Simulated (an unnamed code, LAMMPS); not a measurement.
# Li+ TFSI- in propylene carbonate and sulfolane at 400 K (145 atoms): cost and accuracy of settings, part 3 of 4

One fixed geometry of Li+ TFSI- in propylene carbonate and sulfolane at 400 K (145 atoms) is solved on a ladder of settings. A setting counts as converged where the r.m.s. difference of forces stays under 1 % of the r.m.s. force.

unnamed code; Kohn-Sham DFT, PBE+D4, PAW (set soft_2), plane waves.

The cell: 25 O, 8 S, 38 C, 66 H, 1 N, 6 F and 1 Li. The network of contacts between molecules at the start is that of the classical potential that made the cell. The density was typed from a rule of thumb and may lie off the real one at this temperature. Only the Γ point is sampled in the main run, in a cell whose shortest periodic width is 12 Å.

So far. Step 8 (Functional PBE0+D4): Forces differ from the reference by 343 meV/Å r.m.s., 32 % of their size; the pressure by -3.3 GPa and the gap by +2.6 eV. It took 5.2 min and 18 cycles; the reference's time can't be set against it, since the two runs asked for unlike analyses. Step 9 (Support functions medium): Forces differ from the reference by 5.7 meV/Å r.m.s., 0.54 % of their size, within a tolerance of 1 %; the energy by -4.4 meV/atom and the pressure by -0.027 GPa.

## Step 10: A changed input

Level of this step: Kohn-Sham DFT, PBE+D4, PAW (set soft_2), localised support functions (medium) (unnamed code).

A doubtful change is made on purpose, to see how the program answers.

File input.yaml:

```yaml
crystal:
  lattice:
    - [11.75984, 0.0, 0.0]
    - [0.0, 11.75984, 0.0]
    - [0.0, 0.0, 11.75984]
  atoms:
    [... the 145 atom lines of step 3 ...]
kpoints:
  mp_grid: { grid: [1, 1, 1] }
hamiltonian:
  xc: pbe
  dispersion: d4
scf:
  occupations: { method: fermi_dirac, width: 0.025 }
  eigensolver: { kind: { support_functions: { accuracy: medium, radius: 1.5 } } }
  max_iter: 75
output:
  forces: true
```

The run is started by

```console
$ dft run input.yaml --threads 4 --pin off --max-ram 8192MiB --backend cpu --events-out ev --progress --plain --runs-dir out
```

Numbers of over 12 decimals in the logs are rounded to 6 here.

The program printed:

```text
Warning: scf.eigensolver.kind.support_functions: disabling space-group detection — the functions' gradient is summed over unrotated k-points, so no spatial operation reduces the k-mesh or symmetrises the density; time reversal is kept, so that k and −k are solved as one point where they differ and the mesh holds both, and exact exchange and, on two spinor components, a DFT+U term hold to it where the run has them: [...]
Warning: basis.ecutwfc = 631 eV, auto-derived: no grid that the accuracy of the support functions lays serves the files at the lower one that their records recommend; a deck with other species or settings can derive another value
settings of this run that can trade accuracy for cost: scf.eigensolver.kind.support_functions [...]
Engine: dft, aarch64-unknown-linux-gnu
Pseudopotentials: kind: paw
Pseudopotential: O, paw, valence charge 6, recommended cutoff 420 eV (normal), O.paw
Pseudopotential: S, paw, valence charge 6, recommended cutoff 420 eV (normal), S.paw
Pseudopotential: C, paw, valence charge 4, recommended cutoff 420 eV (normal), C.paw
Pseudopotential: H, paw, valence charge 1, recommended cutoff 420 eV (normal), H.paw
Pseudopotential: N, paw, valence charge 5, recommended cutoff 420 eV (normal), N.paw
Pseudopotential: F, paw, valence charge 7, recommended cutoff 420 eV (normal), F.paw
Pseudopotential: Li, paw, valence charge 3, recommended cutoff 420 eV (normal), Li.paw
[... 5 lines on functional and potentials left out ...]
Error: SCF: the radius of support functions is under 3.30 Å, the least for these sites at the functions' level (scf.eigensolver.kind.support_functions.accuracy). Use scf.eigensolver.kind: auto, or type scf.eigensolver.kind.support_functions.radius at least as long, [...]
```

Wall time 7.8 s (4 threads of Arm Neoverse V2, shared host); peak memory 0.59 GiB.

The program refuses radii under 3.30 Å for these atoms at this level.

## Step 11: Another setting: basis.ecutrho_ratio = 8 and crystal.symmetry.detect = false

Changed here: basis.ecutrho_ratio = 8 and crystal.symmetry.detect = false.

This step: Kohn-Sham DFT, PBE+D4, PAW (set soft_2), plane waves (unnamed code).

File input.yaml:

```yaml
crystal:
  lattice:
    - [11.75984, 0.0, 0.0]
    - [0.0, 11.75984, 0.0]
    - [0.0, 0.0, 11.75984]
  atoms:
    [... the 145 atom lines of step 3 ...]
  symmetry: { detect: false }
kpoints:
  mp_grid: { grid: [1, 1, 1] }
hamiltonian:
  xc: pbe
  dispersion: d4
scf:
  occupations: { method: fermi_dirac, width: 0.025 }
output:
  forces: true
  stress: true
  populations: intrinsic
  dos:
    method: { smearing: { sigma: 0.15 } }
    de: 0.1
    projected: { site_lists: { C: [C], F: [F], H: [H], Li: [Li], "N": ["N"] } }
  eigenvalues: true
basis:
  ecutrho_ratio: 8
```

The program printed:

```text
[...]
Crystal: 145 atoms, lattice volume = 1626.313 Å³
Basis set: ecut = 420 eV, 31799 PW (Γ), exchange–correlation on 240×240×240 points (8 copies of the dense FFT grid, shifted against one another)
Bands: 378, of which v1, the nominal top of the filled ones, is band 233 counted from 1 (232 counted from 0)
Symmetry: 1 space group operations
k-points: 1
[...]
SCF iter   1: F=—  HF=-37416.592893 eV  |F-HF|=—  |Δ(HF+E_count)|=         —  Δρ=6.74e-3  dr2=9.83e-1  ethr=1.77e-3  ⟨swp⟩=6.0  Hψ=1817  notcnv=0  defer=46
[...]
SCF iter  10: F=—  HF=-37416.279999 eV  |F-HF|=—  |Δ(HF+E_count)|=   1.89e-7  Δρ=3.83e-6  dr2=2.29e-7  ethr=1.72e-10  ⟨swp⟩=2.0  Hψ=449  notcnv=0  defer=141
SCF iter  11: F=-37416.279999 eV  HF=-37416.279999 eV  |F-HF|=1.67e-10  |Δ(HF+E_count)|=   8.86e-9  Δρ=1.13e-6  dr2=2.18e-8  ethr=2.15e-11  ⟨swp⟩=15.0  Hψ=2473  notcnv=0
SCF 1 converged in 11 iterations: F = -37416.279999 eV  dr2 = 2.18e-8
[...]
SCF converged after 11 iterations
Free energy (F): -37416.279999 eV
[...]
Internal energy: -37416.279999 eV  (E = F + TS)
E sigma→0 (E₀):  -37416.279999 eV
Fermi energy:    1.641687 eV
[...]
Σ components = -37416.279999   (vs F -37416.279999, Δ=0.00e0)
--- Forces (eV/Å), atoms counted from 1 ---
  atom   1  O     -0.87124183    -0.44444614    -2.00403313
  atom   2  S     -1.21727028     2.22645123     3.18650278
  atom   3  O      0.21603700    -0.81686247     0.08701520
  atom   4  C      1.70820399     1.98773773     1.09968320
[...]
atom 145  Li     0.12360425     0.34694852     0.01781076
  max |Σ_I F_I| component: 3.92e-5 eV/Å
--- Stress (GPa, compression-positive) ---
        2.940422      -1.131089      -1.364065
       -1.131088       2.977584      -0.319555
       -1.364066      -0.319556       3.799677
  P = ⅓ Tr σ = 3.2392 GPa (32.392 kbar)
--- Band table (eV) ---
[...]
--- intrinsic populations: 145 sites ---
  site symbol       q [e]
     0      O      6.9067
     1      S      3.9790
     2      O      6.9136
[...]
144     Li      2.2496
  spilling = 0.000000 (of n_electrons = 466.000000)
```

Wall time 26 s (4 threads); peak memory 3.2 GiB.

Forces differ from the reference by 0.004 meV/Å r.m.s., 3.0e-4 % of their size, well within a tolerance of 1 %.

## Step 12: Cost against change

Each row is set against the plane-wave reference (Kohn-Sham DFT, PBE+D4, PAW (set soft_2), plane waves; r.m.s. force component 1.06 eV/Å). Energies are set beside the reference only for runs with its functional, potentials and electron count. The program adds a Pulay correction for the finite basis to its stress, so pressure follows the cutoff otherwise than in a code without one. Times are for 4 threads of Arm Neoverse V2, shared host. The reference's time includes ELF and grids, which some other runs skip.

```csv
run,"Δ force, r.m.s. (meV/Å)",share of r.m.s. force (%),Δ energy (meV/atom),Δ pressure (GPa),Δ gap (eV),cycles,time,host memory (GiB)
reference,-,-,-,-,-,11,25 s,2.1
k-mesh 2×2×2,0.912,0.0856,0.022,-0.0015,-5.0e-4,11,3.6 min,5.6
support functions low,5.77,0.542,-4.37,-0.0253,1.0e-4,14,2.5 min,3.7
cutoff 300 eV,90.9,8.54,156,0.581,0.0069,11,18 s,1.4
cutoff 500 eV,4.08,0.383,-2.90,-0.0141,2.0e-4,11,29 s,2.6
functional PBE0+D4,343,32.2,-,-3.29,2.56,18,5.2 min,5.1
support functions medium,5.74,0.539,-4.37,-0.0271,6.0e-4,17,2.9 min,4.0
basis.ecutrho_ratio = 8 and crystal.symmetry.detect = false,0.004,3.0e-4,-,0,0,11,26 s,3.2
```

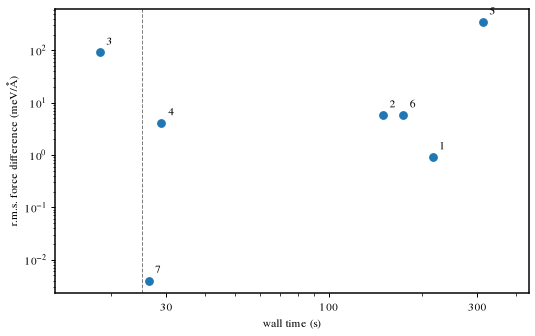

Force difference from the reference against wall time; the dashed line marks the reference's time. Points: 1 k-mesh 2×2×2; 2 support functions low; 3 cutoff 300 eV; 4 cutoff 500 eV; 5 functional PBE0+D4; 6 support functions medium; 7 basis.ecutrho_ratio = 8 and crystal.symmetry.detect = false.

## Step 13: The reference in detail

The comparisons rest on this run, so its electronic structure is set out here.

Neighbours are counted within 1.34 Å (H-C), 1.85 Å (C-C), 1.73 Å (C-O), 2.21 Å (C-S), 1.62 Å (C-F), 1.93 Å (O-S), 2.43 Å (O-Li), 1.98 Å (S-N).

Length of the force by element and coordination:

```csv
element,coordination,atoms,mean length of the force (eV/Å),spread,least,most
C,all,38,2.18,0.806,0.859,3.99
C,3,3,2.56,0.822,1.73,3.68
C,4,35,2.15,0.797,0.859,3.99
F,all,6,1.58,0.608,0.410,2.32
H,all,66,1.16,0.679,0.267,3.03
Li,all,1,0.369,0,0.369,0.369
N,all,1,1.58,0,1.58,1.58
O,all,25,1.57,0.788,0.422,3.82
O,1,15,1.60,0.883,0.475,3.82
O,2,10,1.52,0.618,0.422,2.30
S,all,8,2.65,1.35,1.24,5.49
```

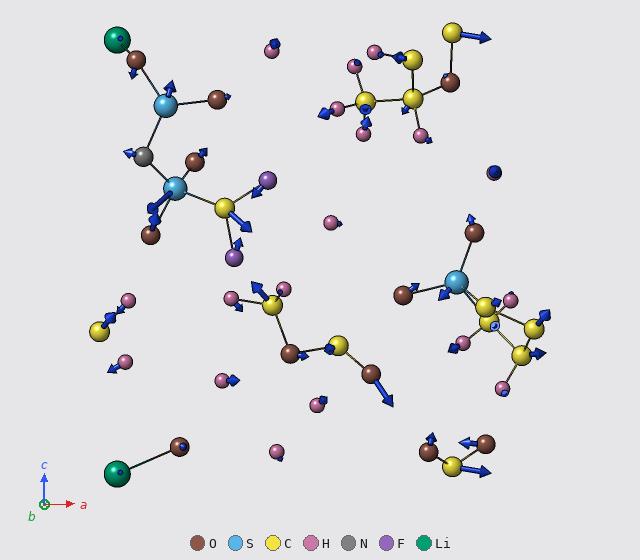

Forces as arrows; the longest in the cell is 5.49 eV/Å. Drawn is a slice 4 Å thick, seen along the normal of the ac plane. Bonds to atoms that aren't drawn are left out.

Löwdin charges by element and coordination (they lack the spilled electrons, 0.053 e an atom on average):

```
element  coordination  atoms  mean charge (e)  spread   least    most
      C           all     38           -0.178   0.379  -0.521   0.718
      C             3      3            0.711  0.0053   0.706   0.718
      C             4     35           -0.255   0.287  -0.521   0.672
      F           all      6           -0.216  0.0161  -0.246  -0.197
      H           all     66            0.208  0.0214   0.169   0.263
     Li           all      1            0.753       0   0.753   0.753
      N           all      1           -0.882       0  -0.882  -0.882
      O           all     25           -0.594   0.216  -0.800  -0.254
      O             1     15           -0.702   0.118  -0.771  -0.397
      O             2     10           -0.433   0.229  -0.800  -0.254
      S           all      8             2.12  0.0499    2.07    2.22
```

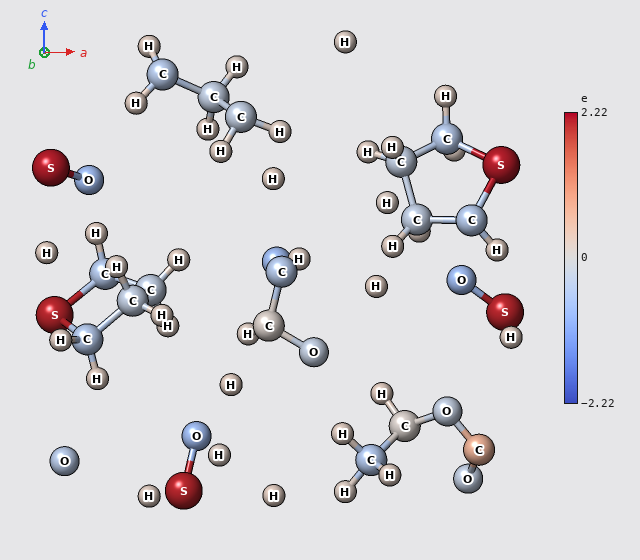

Atoms coloured by Löwdin charge. Drawn is a slice 4 Å thick, seen along the normal of the ac plane. Bonds to atoms that aren't drawn are left out.

Density of states as counts of states in windows of 1 eV (from the Fermi level), total and the larger projections:

| from (eV) | to (eV) | total | C p | H s | F p |
| --- | --- | --- | --- | --- | --- |
| -10 | -9 | 12.3 | 4.6 | 1.5 | 0.2 |
| -9 | -8 | 32.6 | 13.6 | 4.5 | 0.7 |
| -8 | -7 | 40.7 | 11.2 | 4.7 | 8.5 |
| -7 | -6 | 52.2 | 16.6 | 6.0 | 9.0 |
| -6 | -5 | 43.5 | 19.5 | 8.5 | 3.9 |
| -5 | -4 | 38.9 | 16.6 | 6.8 | 0.5 |
| -4 | -3 | 52.1 | 8.7 | 3.9 | 0.5 |
| -3 | -2 | 26.7 | 4.7 | 1.4 | 0.1 |
| -2 | 1 | 0.0 | 0.0 | 0.0 | 0.0 |
| 1 | 2 | 0.2 | 0.1 | 0.0 | 0.0 |
| 2 | 3 | 3.9 | 1.1 | 0.3 | 0.1 |
| 3 | 4 | 24.2 | 5.0 | 3.8 | 0.6 |
| 4 | 5 | 37.3 | 6.9 | 8.0 | 0.5 |

Between -26 and -10 eV lie 152 more states.

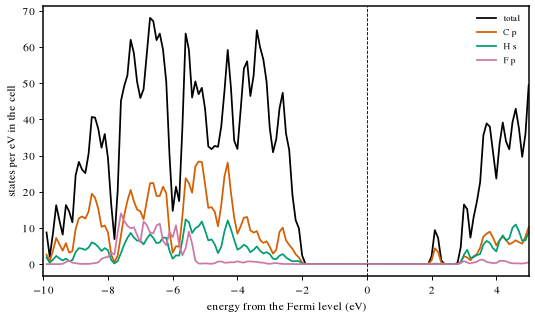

Total and projected density of states, with the broadening of the input.

Not all projections were asked for or kept, so they needn't add up to the total.

The levels nearest the highest filled one (over half full), pooled over k-points and spins:

```
level less the highest filled one (eV)  occupation
                                -0.450           2
                                -0.342           2
                                -0.306           2
                                -0.262           2
                                -0.166           2
                                     0           2
                                  4.27           0
                                  5.14           0
                                  5.21           0
                                  5.44           0
                                  5.56           0
                                  5.67           0
```

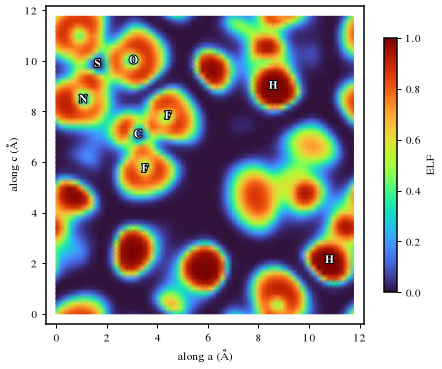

ELF in the ac plane at fractional y = 0.016, with atoms of H and N and C and F and S and O within 0.2 Å of it. It is the smooth field of the valence electrons, not physical close to the nuclei.

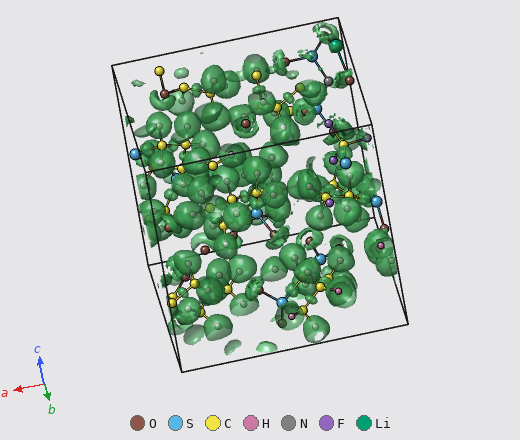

Surface of ELF = 0.85. Bonds to atoms that aren't drawn are left out.

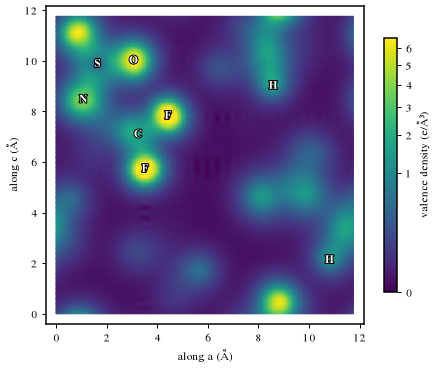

Valence density in the ac plane at fractional y = 0.016, with atoms of H and N and C and F and S and O within 0.2 Å of it. It is the smooth field of the valence electrons, not physical close to the nuclei. The colour scale is stretched toward low values.

Mean Löwdin charges: C -0.18, F -0.22, H +0.21, Li +0.75, N -0.88, O -0.59 e (they miss 1.6 % of the electrons, so they add up to more than the cell's charge).

## Step 14: Local order

Bonds and neighbours are counted at the geometry of the runs.

Density 1.34 g/cm³, 11.22 Å³ an atom.

g(r), total and by pair (bins of 0.2 Å):

| r (Å) | total | H-H | H-C | H-O | H-S | H-F | H-Li |
| --- | --- | --- | --- | --- | --- | --- | --- |
| 1.00 | 2.11 | 0.00 | 8.85 | 0.00 | 0.00 | 0.00 | 0.00 |
| 1.20 | 1.43 | 0.00 | 5.45 | 0.00 | 0.00 | 0.00 | 0.00 |
| 1.40 | 1.23 | 0.00 | 0.00 | 0.00 | 0.00 | 0.00 | 0.00 |
| 1.60 | 0.61 | 0.32 | 0.00 | 0.00 | 0.00 | 0.00 | 0.00 |
| 1.80 | 0.80 | 2.66 | 0.00 | 0.00 | 0.00 | 0.00 | 0.00 |
| 2.00 | 0.56 | 0.48 | 1.24 | 0.67 | 0.00 | 0.00 | 0.00 |
| 2.20 | 1.50 | 0.55 | 3.75 | 0.41 | 1.46 | 0.36 | 0.00 |
| 2.40 | 1.10 | 2.30 | 0.23 | 0.95 | 3.90 | 0.57 | 0.00 |
| 2.60 | 1.28 | 1.74 | 0.42 | 1.40 | 0.00 | 0.47 | 0.00 |
| 2.80 | 0.81 | 1.05 | 0.93 | 1.42 | 0.61 | 0.21 | 0.00 |
| 3.00 | 0.73 | 1.09 | 0.73 | 0.70 | 1.09 | 0.55 | 0.00 |
| 3.20 | 0.75 | 0.32 | 0.75 | 1.55 | 0.49 | 0.80 | 0.00 |
| 3.40 | 0.96 | 0.69 | 1.34 | 1.41 | 0.53 | 0.84 | 2.55 |
| 3.60 | 1.00 | 1.04 | 0.88 | 1.00 | 2.20 | 1.40 | 0.72 |
| 3.80 | 0.83 | 1.39 | 0.65 | 0.71 | 0.94 | 0.69 | 0.00 |
| 4.00 | 0.76 | 0.93 | 0.58 | 0.78 | 0.69 | 0.50 | 0.60 |
| 4.20 | 1.01 | 1.09 | 0.95 | 1.30 | 0.91 | 1.20 | 1.64 |
| 4.40 | 0.92 | 0.95 | 0.72 | 1.16 | 0.57 | 1.00 | 0.00 |
| 4.60 | 0.95 | 0.67 | 1.01 | 1.21 | 0.93 | 1.00 | 1.35 |
| 4.80 | 0.95 | 0.88 | 1.08 | 0.76 | 0.95 | 1.06 | 0.87 |
| 5.00 | 1.03 | 0.83 | 1.09 | 1.11 | 1.47 | 1.18 | 2.35 |
| 5.20 | 1.04 | 0.99 | 1.15 | 0.97 | 0.82 | 0.91 | 0.37 |
| 5.40 | 1.02 | 1.03 | 0.90 | 0.96 | 1.12 | 1.23 | 1.00 |
| 5.60 | 1.13 | 1.17 | 1.02 | 1.14 | 1.06 | 1.25 | 1.24 |
| 5.80 | 1.10 | 1.03 | 1.09 | 1.05 | 0.98 | 0.97 | 0.88 |

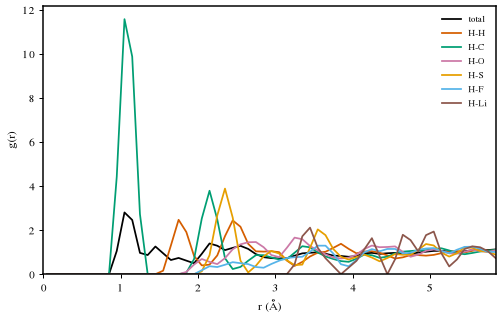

Pair distribution functions, lightly smoothed.

[end of part 3 of 4]

[Logs are printed without paths, hosts, clocks, repeated set-up lines and the standing remarks that a program may print on its own settings, such as how far it seeks lower states.]

[Hosts, paths, dates, database ids (printed as entryN), source tags and the programs' standing remarks are cut or masked in the printed files.]
